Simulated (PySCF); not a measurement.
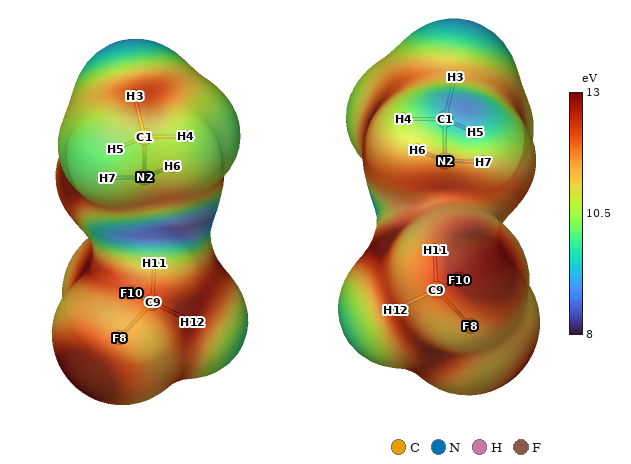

C₂H₇F₂N, SMILES `CN.FCF`. Average local ionisation energy on the surface of electron density 0.001 a.u. (back view left, front view right).

PySCF calculation, BP86/def2-SVPD, gas phase; geometry: an unrelaxed start of a pair search.

Input script:

```python
import numpy as np
from pyscf import gto, scf, dft
from pyscf.scf import atom_ks, atom_hf
from scipy.linalg import block_diag

def solve(mol, dm0=None, hcore=None):
    mf = (dft.UKS if mol.spin else dft.RKS)(mol, xc='bp86')
    mf.grids.level = 3
    mf = mf.density_fit(auxbasis='def2-universal-jkfit')
    mf.conv_tol, mf.max_cycle = 1e-8, 80
    if hcore is not None:
        mf.get_hcore = lambda *args: hcore
    mf.kernel(dm0)
    if not mf.converged:
        mf = mf.newton().run(mf.mo_coeff, mf.mo_occ, max_cycle=30)
    assert mf.converged, 'SCF not converged'
    return mf

mol = gto.M(atom='''
C     -2.97204     0.36540     0.01690
N     -1.69548    -0.33764     0.00581
H     -3.81047    -0.24020     0.38127
H     -3.19698     0.69415    -0.99780
H     -2.87800     1.24474     0.65254
H     -1.76017    -1.16413    -0.58193
H     -1.47400    -0.65896     0.94419
F      2.03912     1.03910     0.23837
C      1.37369     0.07979    -0.43939
F      1.56940    -1.09299     0.20306
H      0.29239     0.30365    -0.43043
H      1.80905    -0.00189    -1.44646
''', basis='def2-svpd', charge=0, spin=0, verbose=4)
mf = solve(mol)
mf.analyze()
# spherically averaged free atoms, for the promolecule
atm = atom_ks.get_atm_nrks(mol, xc='bp86')
pro = block_diag(*[(atm[a[0]][2] * atm[a[0]][3]) @ atm[a[0]][2].T for a in mol._atom])
np.savez('result.npz', e=mf.e_tot, c=mf.mo_coeff, occ=mf.mo_occ, eps=mf.mo_energy, pro=pro, dip=mf.dip_moment(verbose=0), s2=mf.spin_square()[0])
```

Command:

```sh
OMP_NUM_THREADS=1 python input.py
```

The run took 24 s on 1 thread of Arm Neoverse V1 (shared host), peak memory 0.57 GiB.

Partitions, critical points and surface values were worked out afterwards from this run's density.

Locate the minima of the map.

The lowest value is 8.4 eV, 1.7 Å from H11. Further minima include 8.9 eV, near H6 (1.63 Å) and H7 (1.79 Å), over N2 (2.0 Å); 9.2 eV, 1.4 Å from H3; 9.9 eV, 1.4 Å from H12. For comparison, the highest occupied orbital lies at −5.8 eV.

What volume does the surface enclose, and what is the dipole moment?

About 109 Å³; the dipole moment is 2.9 D.
